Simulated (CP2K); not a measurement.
**PM3 run of C2F2 (SMILES FC#CF)**

What is the vertical ionisation energy of C2F2 at PM3? 

The calculation is run with CP2K 2026.2.

### Step 1. The structure to begin with

C2F2: 4 atoms, total charge 0, spin state singlet. As SMILES, `FC#CF`. The shape is that of a PBE0-D4/def2-TZVP optimisation.

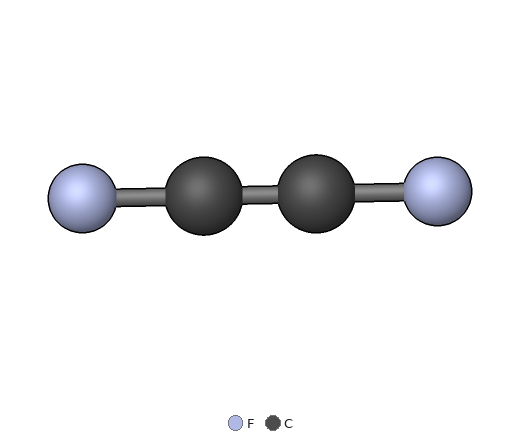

The structure, seen from a chosen angle (fluorine light blue, carbon dark grey).

### Step 2. A single-point energy at PM3

The input, qs.inp:

```
&GLOBAL
  PROJECT_NAME qs
  RUN_TYPE ENERGY
  PRINT_LEVEL MEDIUM
&END GLOBAL

&FORCE_EVAL
  METHOD QUICKSTEP
  &DFT
    CHARGE 0
    MULTIPLICITY 1
    &QS
      METHOD PM3
      EPS_DEFAULT 1.0E-10
      &SE
        &COULOMB
          CUTOFF [angstrom] 50
          RC_RANGE [angstrom] 0
        &END COULOMB
        &EXCHANGE
          CUTOFF [angstrom] 50
          RC_RANGE [angstrom] 0
        &END EXCHANGE
      &END SE
    &END QS
    &POISSON
      PERIODIC NONE
      POISSON_SOLVER ANALYTIC
    &END POISSON
    &SCF
      SCF_GUESS ATOMIC
      EPS_SCF 1.0E-06
      MAX_SCF 100
      ADDED_MOS 4
      &DIAGONALIZATION
        ALGORITHM STANDARD
      &END DIAGONALIZATION
      &MIXING
        METHOD DIRECT_P_MIXING
        ALPHA 0.4
      &END MIXING
    &END SCF
    &PRINT
      &MOMENTS
        PERIODIC F
        REFERENCE COM
        MAX_MOMENT 1
      &END MOMENTS
      &MO ON
        ENERGIES T
        OCCUPATION_NUMBERS T
        NDIGITS 6
        &EACH
          QS_SCF 0
        &END EACH
        ADD_LAST NUMERIC
      &END MO
      &HIRSHFELD OFF
      &END HIRSHFELD
    &END PRINT
  &END DFT
  &SUBSYS
    &CELL
      ABC [angstrom] 16.3 16.3 19.7
      PERIODIC NONE
    &END CELL
    &COORD
      F     -0.136400     0.128000     1.852800
      C     -0.033700     0.030200     0.583200
      C      0.061400    -0.060400    -0.593400
      F      0.164100    -0.158200    -1.863000
    &END COORD
    &TOPOLOGY
      &CENTER_COORDINATES
      &END CENTER_COORDINATES
    &END TOPOLOGY
  &END SUBSYS
&END FORCE_EVAL
```

The run is started by

```bash
OMP_NUM_THREADS=1 cp2k.psmp -i qs.inp > qs.out 2>&1
```

Log:

```text
CP2K| version string:                                       CP2K version 2026.2
[...]
 GLOBAL| Method name                                                        CP2K
[...]
 GLOBAL| Run type                                                         ENERGY
[...]
                             - Atoms:                                          4
[...]
                             - Spherical basis functions:                     16
[...]
 Number of electrons:                                                         22
[...]
     1 P_Mix/Diag. 0.40E+00    0.0     0.95627953       -37.2181438719 -3.72E+01
[...]
    13 DIIS/Diag.  0.34E-06    0.0     0.00000041       -40.9541496047 -1.83E-11
  *** SCF run converged in    13 steps ***
  Core-core repulsion energy [eV]:                           1068.61607529531307
  Core Hamiltonian energy [eV]:                             -1876.79433035305374
  Two-electron integral energy [eV]:                         -612.48166070779530
  Electronic energy [eV]:                                   -2183.03516070695150
  Total energy [eV]:                                        -1114.41908541163843
  Atomic reference energy [eV]:                              1113.95345010103824
  Heat of formation [kcal/mol]:                               -10.73780620306794
[...]
 SE_DIPOLE| Moment [Debye]          0.00000000       0.00000000       0.00000000
 SE_DIPOLE| Derivative [a.u.]       0.00000000       0.00000000       0.00000000
 ENERGY| Total FORCE_EVAL ( QS ) energy [hartree]            -40.954149604674768
[...]
```

It took 0.2 s on 1 thread of Arm Neoverse V1, shared host.

### Step 3. The doublet cation at the same level

The input, calc.inp:

```
&GLOBAL
  PROJECT_NAME calc
  RUN_TYPE ENERGY
  PRINT_LEVEL MEDIUM
&END

&FORCE_EVAL
  METHOD QS
  &DFT
    CHARGE 1
    MULTIPLICITY 2
    UNRESTRICTED_KOHN_SHAM T
    &QS
      METHOD PM3
      EPS_DEFAULT 1.0E-10
      &SE
        &COULOMB
          CUTOFF [angstrom] 50
          RC_RANGE [angstrom] 0
        &END
        &EXCHANGE
          CUTOFF [angstrom] 50
          RC_RANGE [angstrom] 0
        &END
      &END
    &END
    &POISSON
      PERIODIC NONE
      POISSON_SOLVER ANALYTIC
    &END
    &SCF
      SCF_GUESS ATOMIC
      EPS_SCF 1.0E-06
      MAX_SCF 100
      ADDED_MOS 4
      &DIAGONALIZATION
        ALGORITHM STANDARD
      &END
      &MIXING
        METHOD DIRECT_P_MIXING
        ALPHA 0.4
      &END
    &END
    &PRINT
      &MOMENTS
        PERIODIC F
        REFERENCE COM
        MAX_MOMENT 1
      &END
      &MO ON
        ENERGIES T
        OCCUPATION_NUMBERS T
        NDIGITS 6
        &EACH
          QS_SCF 0
        &END
        ADD_LAST NUMERIC
      &END
      &HIRSHFELD OFF
      &END
    &END
  &END
  &SUBSYS
    &CELL
      ABC 16.3 16.3 19.7
      PERIODIC NONE
    &END
    &COORD
      F     -0.136400     0.128000     1.852800
      C     -0.033700     0.030200     0.583200
      C      0.061400    -0.060400    -0.593400
      F      0.164100    -0.158200    -1.863000
    &END
    &TOPOLOGY
      &CENTER_COORDINATES
      &END
    &END
  &END
&END
```

The run is started by

```bash
OMP_NUM_THREADS=1 cp2k.psmp -i calc.inp -o calc.out
```

Log:

```text
CP2K| version string:                                       CP2K version 2026.2
[...]
 GLOBAL| Method name                                                        CP2K
[...]
 GLOBAL| Run type                                                         ENERGY
[...]
                             - Atoms:                                          4
[...]
                             - Spherical basis functions:                     16
[...]
 Number of electrons:                                                         11
[...]
     1 P_Mix/Diag. 0.40E+00    0.0     0.47880333       -36.6255569671 -3.66E+01
[...]
    14 DIIS/Diag.  0.13E-06    0.0     0.00000011       -40.5364596130 -9.39E-12
  *** SCF run converged in    14 steps ***
  Core-core repulsion energy [eV]:                           1068.61607529531307
  Core Hamiltonian energy [eV]:                             -1822.27453685700061
  Two-electron integral energy [eV]:                         -698.78940230577018
  Electronic energy [eV]:                                   -2171.66923800988570
  Total energy [eV]:                                        -1103.05316271457264
  Atomic reference energy [eV]:                              1113.95345010103824
  Heat of formation [kcal/mol]:                               251.36661857276567
[...]
 SE_DIPOLE| Moment [Debye]          0.00000000      -0.00000000      -0.00000000
 SE_DIPOLE| Derivative [a.u.]       0.00000000       0.00000000       0.00000000
 ENERGY| Total FORCE_EVAL ( QS ) energy [hartree]            -40.536459612979357
[...]
```

It took 0.22 s on 1 thread of Arm Neoverse V1, shared host.

### Step 4. Summary of results

Level: PM3.

| quantity | value |
| --- | --- |
| singlet C2F2: total energy | -40.95415 Eh |
| singlet C2F2: dipole moment | 0.00 D |
| singlet C2F2: HOMO energy | -11.44 eV |
| singlet C2F2: LUMO energy | 0.46 eV |
| singlet C2F2: HOMO–LUMO gap | 11.90 eV |
| singlet C2F2: heat of formation | -10.7 kcal/mol |
| doublet cation: total energy | -40.53646 Eh |
| doublet cation: HOMO energy (highest over α and β) | -18.64 eV |
| doublet cation: LUMO energy (lowest over α and β) | -11.29 eV |
| doublet cation: heat of formation | 251.4 kcal/mol |
| vertical ionisation energy (to the doublet cation) | 11.366 eV |

**Reading.** The vertical ionisation energy comes to 11.37 eV (262 kcal/mol). Mulliken charges (doublet cation) run from +0.17 on F1 to +0.33 on C2.
